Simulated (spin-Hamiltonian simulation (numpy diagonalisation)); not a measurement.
# Magnetic moment of an O⁻ hole against temperature and field

Computed from a spin Hamiltonian for an O⁻ hole in a powder, as isolated centres without exchange between them. Spin S = 1/2; g⊥ = 2.0401 and g∥ = 2.0018. χ is taken as moment over field at 0.5 T.

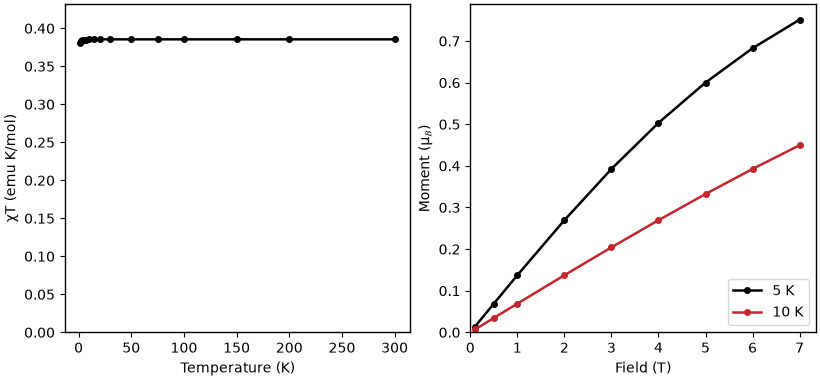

At 300 K χT is 0.386 emu K/mol, an effective moment of 1.76 μ_B. Free spins with S = 1/2 and these g values give the same: N_A μ_B² g² S(S + 1)/3k_B = 0.386. On cooling to 1.8 K it falls by 1.2 %. The field of 0.5 T used here begins to saturate the spins at such temperatures, which accounts for it. At 5 K and 7 T the moment is 0.75 μ_B, short of g S = 1.01 μ_B, as the temperature still disorders the spins.
